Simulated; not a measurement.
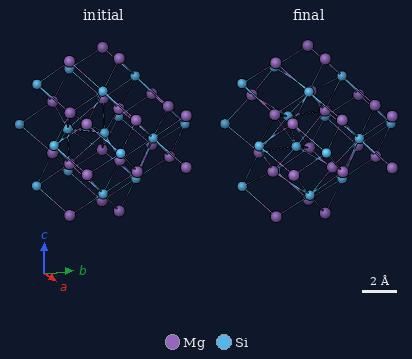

The structure of a defect cell of composition Mg₆₄Si₃₃ (cell charge +1) before (left) and after (right) a relaxation, at one scale.

A ball-and-stick model of the atoms within 5.8 Å of the atom that moves most (axes of the cell of the calculation (origin shifted)), seen slightly off an axis.

The atoms of the start lie slightly off their symmetric places, so part of the fall in energy undoes that.

The calculation used an electronic-structure code, DFT, PBEsol, PAW, plane waves. Set-up: plane-wave cutoff 420 eV; k-point mesh 1 × 1 × 1; mesh shifted by (0.25, 0.25, 0.25); collinear spin; atoms relaxed in a fixed cell; force threshold 0.03 eV/Å; at most 80 steps.

**Describe what moved and what it gained.**

After 12 accepted moves (13 points after the start) the energy has fallen by 11.619 eV per cell of the calculation. The largest force component goes from 9.6 to 0.029 eV/Å. The line search rejected the trial step at point 11 of the run. A Si atom moves most: 1.18 Å roughly along [0 −1 −1]. Largest moves by element: Si 1.18 Å, Mg 0.64 Å. The cell stays as it was. Among the contacts that change: Mg–Si 2.998 → 4.299 Å, Mg–Si 1.877 → 2.870 Å, Mg–Si 3.837 → 2.869 Å, Mg–Si 3.812 → 2.866 Å. Bond angles that change, for instance: Mg–Si–Si 65.3° → 131.1°, Mg–Si–Si 65.5° → 131.0°, Mg–Si–Si 122.1° → 67.4°.

Limits of the set-up: the cell is charged, on a uniform background, and energies carry no finite-size correction.

The PBEsol relaxation behind this (97 atoms in its input) took 62 s (wall time) on one NVIDIA H100 GPU, with 4 threads of AMD EPYC 7R13. The command was `dft run in.yaml --threads 4 --pin off --max-ram 42750MiB --runs-dir r --events-out ev --progress --plain --backend cuda --devices 0, --max-vram 37GiB`. The host was shared with other jobs. The program was a development build.
